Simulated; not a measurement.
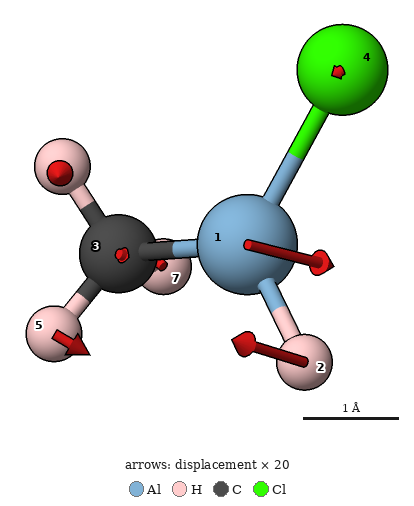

A relaxation of CH4AlCl. The starting structure is drawn; red arrows show the displacements, 20 times their true length. The two geometries are superimposed by the best rigid fit.

Style: ball-and-stick. Shown from a free direction.

It is one of the separated reactants of a reaction.

Computed with RKS PBE0-D4/def2-TZVP. Set-up: force threshold 0.005 eV/Å; at most 200 steps.

What did the optimiser do to the structure, and how much energy did it gain?

Over 5 geometry steps the energy falls by 1.52 kJ/mol. The largest force component goes from 0.35 to 0.00095 eV/Å. The largest move after the best rigid fit is that of the Al atom, 0.067 Å. By element the largest moves are Al 0.067 Å, H 0.059 Å, C 0.008 Å, Cl 0.007 Å. Among the contacts that change: Al–Cl 2.115 → 2.105 Å. Cost: 8 s on 4 threads of Arm Neoverse V1, on a shared host.
